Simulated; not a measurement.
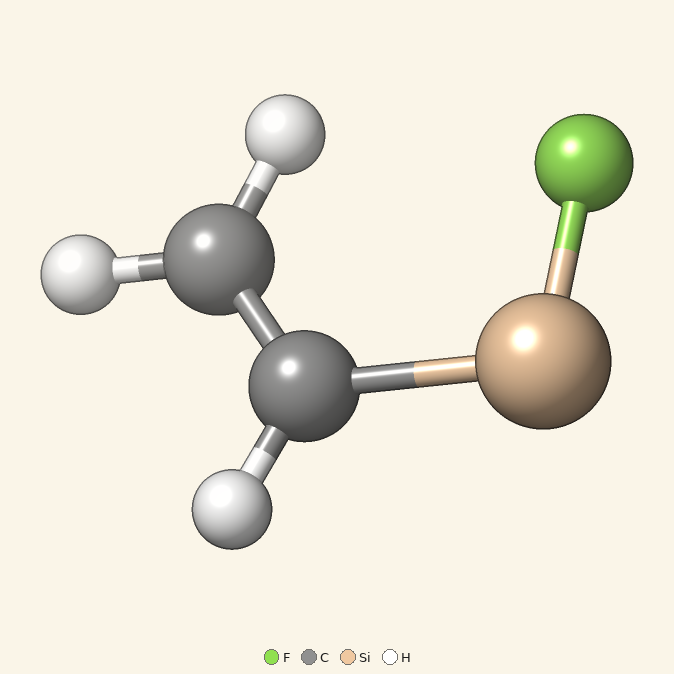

Computed geometry: PBE0-D4/def2-TZVP optimisation. No frequency run is at hand to confirm it as a minimum. Level of theory: RHF-CCSD(T), frozen core/def2-TZVPP.

What is the T1 diagnostic?

Answer. 0.014.

Time and hardware: the CCSD(T)/def2-TZVPP run behind this (7 atoms in its input) took 41 s of wall time on 2 threads of Arm Neoverse V2. The host was shared, so the time is rough. The program was a development build.
